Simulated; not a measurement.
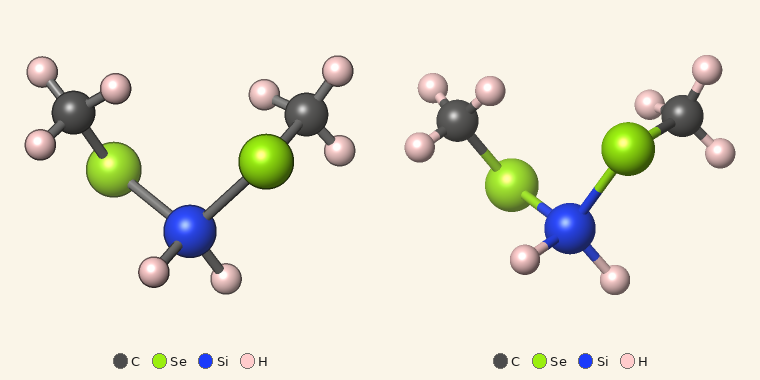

Two views of one molecule.

The geometry was computed by an optimisation with PBE0-D4/def2-TZVP.

Count the atoms of each element.

Answer. C2H8Se2Si, 13 atoms: 2 carbon, 8 hydrogen, 2 selenium and 1 silicon.

Write the SMILES.

Answer. C[Se][SiH2][Se]C

How many bonds of each kind are drawn?

Answer. 6 C–H, 2 C–Se, 2 Se–Si, 2 Si–H.

Describe its rings.

Answer. It has no ring.

Name some functional groups or characteristic bonds that it holds.

Answer. Among them: Si–H bond.

The parts below concern this one geometry. Atoms keep their numbers from picture to picture.

**Dipole moment**

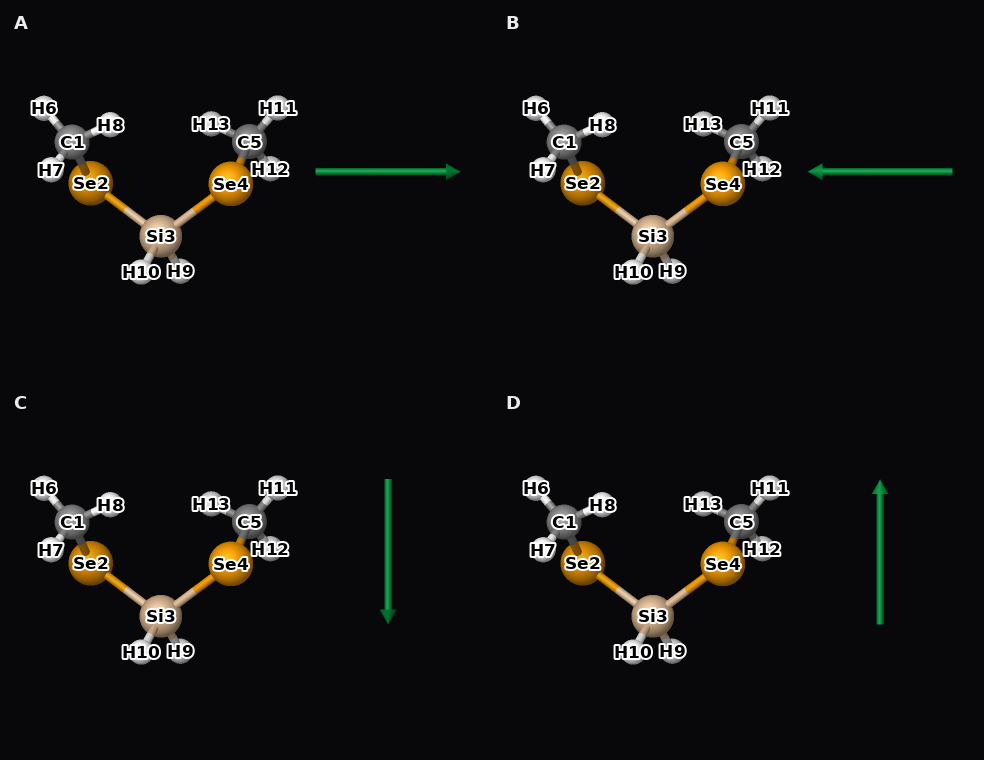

The same molecule four times, each with an arrow. Level of theory: RKS PBE0-D4/def2-TZVP.

Which arrow points along the dipole moment, from the negative to the positive end?

Answer. D. The dipole moment is 1.05 D; it points from the side of H9, H10 to the side of H6, H11 (the outermost atoms at the two ends).

**Vibrations**

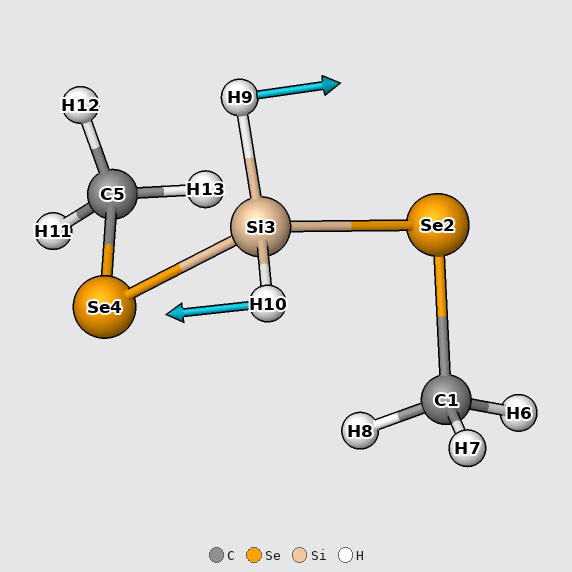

The arrows show one normal mode. Harmonic vibrations computed with RKS PBE0-D4/def2-TZVP at a stationary point of the same level.

What kind of motion is it?

Answer. Mostly H–Si–Se bending.

At what wavenumber does it lie?

Answer. 687 cm⁻¹; it is mode 13 of 33 counted from the lowest.

**Levels of theory compared**

Program: an electronic-structure code.

Compare HOMO–LUMO gap (eV) at these levels: BHLYP-D4/def2-TZVPP; CAM-B3LYP-D4/def2-TZVPP; PBE-D4/def2-TZVPP; PBE0-D4/def2-QZVPP; PBE0-D4/def2-SVP; PBE0-D4/def2-TZVPP; revPBE-D4/def2-TZVPP; ωB97M-V/def2-QZVPP; ωB97M-V/def2-SVP; ωB97M-V/def2-TZVPP.

```csv
level,HOMO–LUMO gap (eV)
BHLYP-D4/def2-TZVPP,8.07
CAM-B3LYP-D4/def2-TZVPP,8.49
PBE-D4/def2-TZVPP,4.30
PBE0-D4/def2-QZVPP,6.16
PBE0-D4/def2-SVP,6.47
PBE0-D4/def2-TZVPP,6.23
revPBE-D4/def2-TZVPP,4.34
ωB97M-V/def2-QZVPP,9.90
ωB97M-V/def2-SVP,10.52
ωB97M-V/def2-TZVPP,10.12
```

Time and hardware: 12 timed runs behind this (inputs of 13 atoms) took 2.8 s to 7.8 min of wall time each (median 9 s), on 4 threads of Intel Xeon Platinum 8175M. Of these: PBE0-D4/def2-SVP single point, 2.8 s; PBE-D4/def2-TZVPP single point, 7.5 s; BHLYP-D4/def2-TZVPP single point, 8.5 s; wB97M-V/def2-TZVPP single point, 24 s; wB97M-V/def2-QZVPP single point, 45 s; PBE0-D4/def2-TZVP vibrational analysis, 7.8 min. Launch command: `dft run in.yaml --threads 4 --pin off --events-out ev --progress --plain --max-ram 11315MiB`. Each time covers all that its run computed. The hosts were shared with other jobs. The program was a development build.
